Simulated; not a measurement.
# Zone-centre vibrations of SnSe₂

A single layer of SnSe₂ with a hexagonal cell, 3.2 Å from its lowest to its highest nuclei, with a = 3.868 Å in the plane. Zone-centre modes computed with PBE by linear response (a plane-wave cutoff of 420 eV and 9 × 9 × 1 k-points). Each line is drawn with a width of 6 cm⁻¹, chosen for the plot; the lines are those of transverse modes.

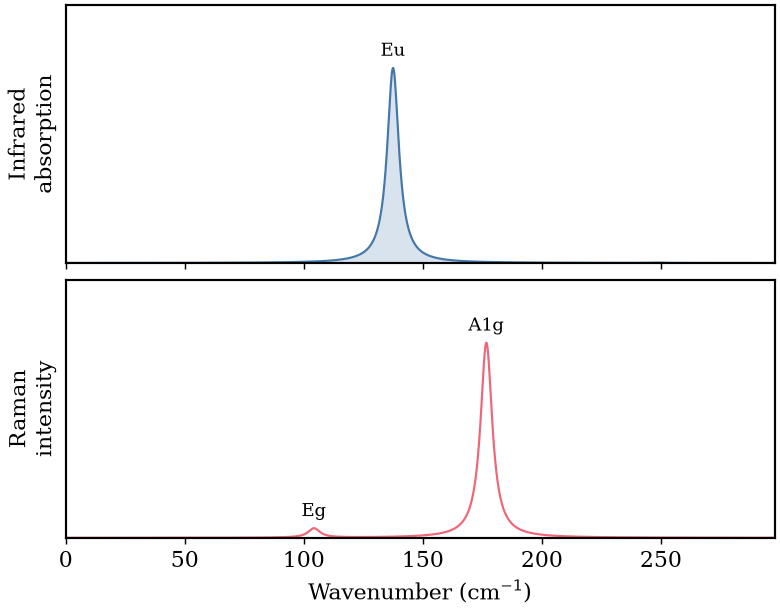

**At which wavenumber is the strongest infrared line?** 137.5 cm⁻¹.

**How many lines does the infrared spectrum show, counting those above 3 % of the strongest?** One, although there are 6 optical modes at the zone centre.

**Is there a mode that shows in both spectra, and what does that say about the crystal?** No. That fits a crystal with a centre of inversion.

| frequency (cm⁻¹) | modes | symmetry | infrared (strongest = 100) | Raman (strongest = 100) |
| --- | --- | --- | --- | --- |
| 104.3 | 2 | Eg | 0 | 4.8 |
| 137.5 | 2 | Eu | 100 | 0 |
| 176.7 | 1 | A1g | 0 | 100 |
| 248.0 | 1 | A2u | 0.2 | 0 |

Away from the zone centre this structure has imaginary frequencies with PBE, so it isn't stable at this level.

The run (DFPT phonons and Raman tensors, PBE, SnSe2, 3 atoms, k-mesh 9×9×1, cutoff 420 eV) took 10 min on 8 threads of Arm Neoverse V2, shared host.
